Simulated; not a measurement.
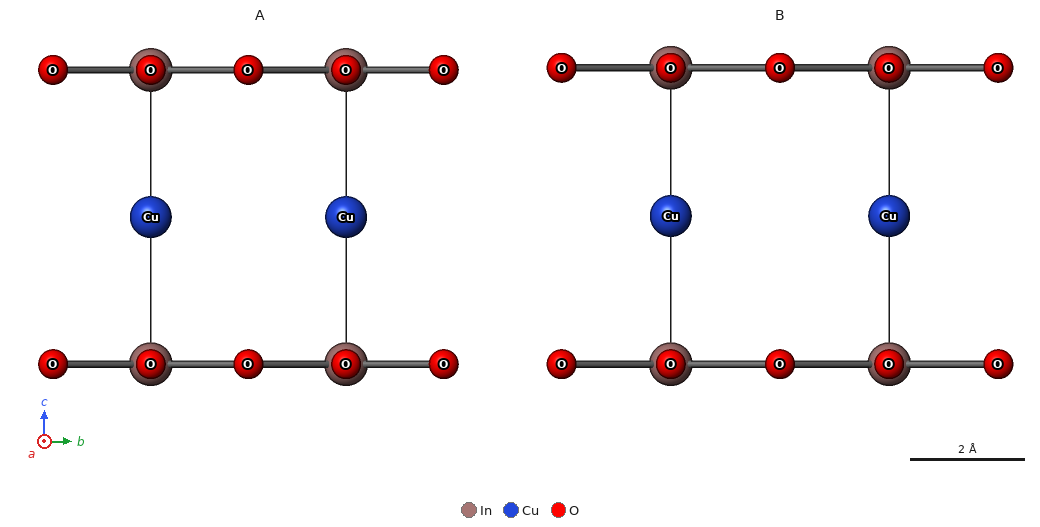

Two geometries of a crystal of InCuO$_{3}$ (a generated structure, set up in P6/mmm) (coarse preliminary run), drawn at one scale. One is the start of a relaxation, the other its converged end. Style: ball-and-stick. Shown: the cell of the calculation, along the a axis.

Theory: DFT PBE, scalar-relativistic, plane waves, PAW. Settings: plane-wave cutoff 420 eV; k-point mesh 6 × 6 × 4; occupations gaussian; smearing width 0.1 eV; collinear spin; cell and atoms relaxed; force threshold 0.04 eV/Å; at most 70 steps.

**Which one is relaxed?**

Structure B is the relaxed one. After 6 accepted moves (8 points after the start) the energy has fallen by 2.244 eV per cell of the calculation. All forces vanish by symmetry, so only the cell relaxes. Pressure: 36.97 GPa at the start and 0.01 GPa at the end. The SCF was repeated twice at an unchanged geometry on a basis and grid sized afresh for the cell, which shifted the energy by 0.166 eV per cell of the calculation at most. The atoms keep their places relative to the cell (all moves are under 0.005 Å). The drawn cell changes as follows: a = b 3.987 → 4.458 Å (+11.8 %), c 5.202 → 5.240 Å (+0.7 %); the volume changes by +26.0 %. Among the contacts that change: In–O 1.993 → 2.229 Å, Cu–In 2.601 → 2.620 Å. The space group stays P6/mmm (No. 191). The program noted that the starting moments weren't kept.

The PBE cell relaxation behind this (5 atoms in its input) took 70 s of wall time on one thread of AMD EPYC 7R43 (Zen 3), with a peak memory of 0.49 GiB. Command: `dft run input.yaml --threads 1 --pin off --max-ram 2560MiB --backend cpu --events-out ev --progress --plain --runs-dir out`. The host was shared, and the program was a development build.
